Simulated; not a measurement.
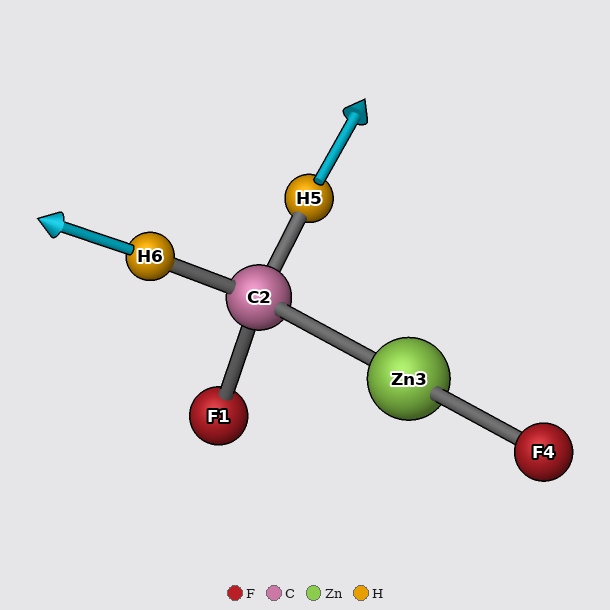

The arrows show one normal mode. Harmonic vibrations computed with RKS PBE0-D4/def2-TZVP at a stationary point of the same level.

**What kind of motion is it?**

Mostly in-phase stretching of 2 C–H bonds.

**Estimate its harmonic wavenumber.**

3051 cm⁻¹; it is mode 11 of 12 counted from the lowest.

The PBE0-D4/def2-TZVP vibrational analysis behind this (6 atoms in its input) took 56 s of wall time on 2 threads of Arm Neoverse V1. The host was shared, so the time is rough. The program was a development build.
